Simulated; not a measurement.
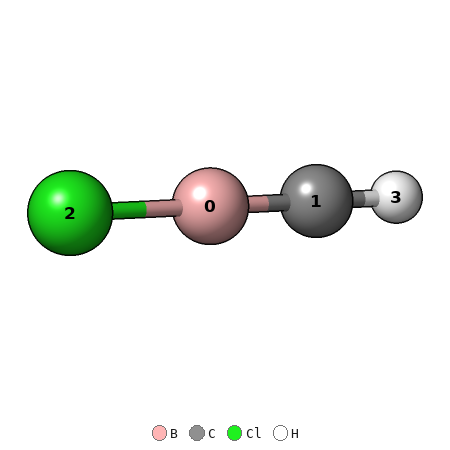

The structure as it stands in the input. Atoms are numbered from 0, in the order of the input.

Input file:

```yaml
crystal:
  periodic: [false, false, false]
  atoms:
    - {symbol: B, position_ang: [0.283200, -0.477806, 0.251493]}
    - {symbol: C, position_ang: [-0.370232, 0.625227, -0.328893]}
    - {symbol: Cl, position_ang: [1.145820, -1.936501, 1.018106]}
    - {symbol: H, position_ang: [-0.862016, 1.456384, -0.765844]}
basis:
  gaussian: {orbitals: def2-SVP}
total_charge: 1
hamiltonian: {xc: pbe, dispersion: d4}
relax: {f_tol: 0.03, max_steps: 250}
```

Command:

```sh
dft run in.yaml --threads 2 --pin off --events-out ev --progress --plain --max-ram 4352MiB
```

Output (its end):

```
mean field -14226.69284753 eV, -522.8213189479 hartree, gradient 5.0e-9 eV, S^2 0.000000; 4 other end points of the search recorded, 0 dependent functions left out
the calculation of the forces begins
reference -14226.69287184 eV, -522.8213198415 hartree; 14, 14 occupied and 37, 37 virtual orbitals, 565 factors
Total energy: -14226.74522843 eV, -522.8232439104 hartree
Atom 0 at     0.316842    -0.535200     0.281480 Å, force    -0.000235    -0.000126    -0.000113 eV/Å
Atom 1 at    -0.344668     0.581887    -0.306146 Å, force     0.005567    -0.009138     0.004880 eV/Å
Atom 2 at     1.078952    -1.823141     0.958627 Å, force    -0.001773     0.003239    -0.001615 eV/Å
Atom 3 at    -0.854354     1.443758    -0.759099 Å, force    -0.003559     0.006024    -0.003152 eV/Å
Dipole moment:    -0.360193     0.608851    -0.320059 e Å
```

Cost: the run behind this (4 atoms in its input) took 26 s on 2 threads of Arm Neoverse V1. The host was shared, so the time is rough. The program was a development build.
